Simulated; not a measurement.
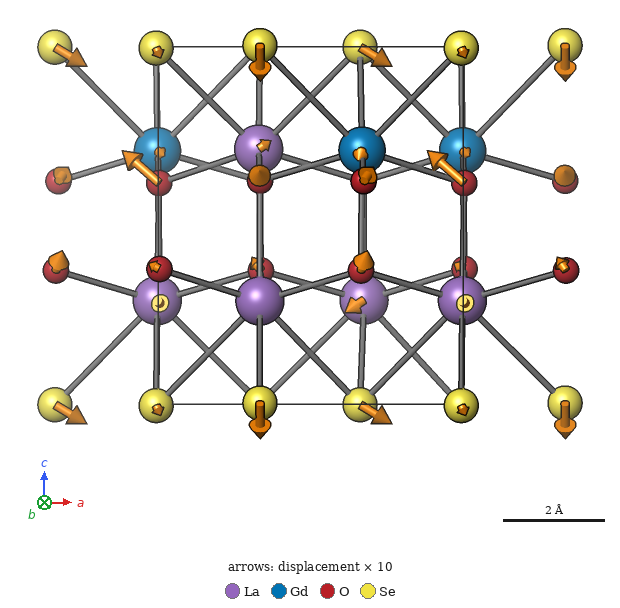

A relaxation of a crystal of La₄Gd₂Se₃O₆ (a generated structure, set up in P1). The starting structure is drawn; orange arrows show the displacements, magnified 10 times.

The picture is a ball-and-stick view of the cell of the calculation, seen along the b axis.

Computed with DFT PBE+U, scalar-relativistic, plane waves, PAW. Settings: plane-wave cutoff 420 eV; k-point mesh 3 × 3 × 2; occupations gaussian; smearing width 0.02 eV; U Gd 6.0 eV; collinear spin; cell and atoms relaxed; force threshold 0.03 eV/Å; at most 45 steps.

> Describe the change and its energy.

An O atom moves most relative to the cell: 0.10 Å roughly along [−1 0 1]. Largest moves by element: O 0.10 Å, Se 0.10 Å, La 0.05 Å, Gd 0.03 Å. The volume changes by +0.2 %, with a = b 6.995 → 6.999 Å (0.0 %), c 7.099 → 7.107 Å (+0.1 %). Some distances before and after: La–O 2.391 → 2.480 Å, La–O 2.336 → 2.418 Å, Gd–Se 3.156 → 3.080 Å, Gd–O 2.444 → 2.368 Å. Bond angles that change, for instance: Gd–O–Gd 112.0° → 117.1°, La–O–La 106.6° → 103.2°, La–O–La 116.0° → 113.0°. Over 3 accepted moves (5 points after the start) the energy falls by 0.222 eV per cell of the calculation. Largest force component: 0.69 eV/Å at the start, 0.026 eV/Å at the end. Pressure: 0.55 GPa at the start and −0.07 GPa at the end. The line search rejected the trial step at point 1 of the run. At 1 point the geometry stayed and the basis and grid were re-selected for the new cell (energy shift of 0.7 meV per cell of the calculation at most each time). Cost: 49 s on 8 threads of AMD EPYC 9R45 96-Core Processor (Zen 5), on a shared host, peak memory 2 GiB.
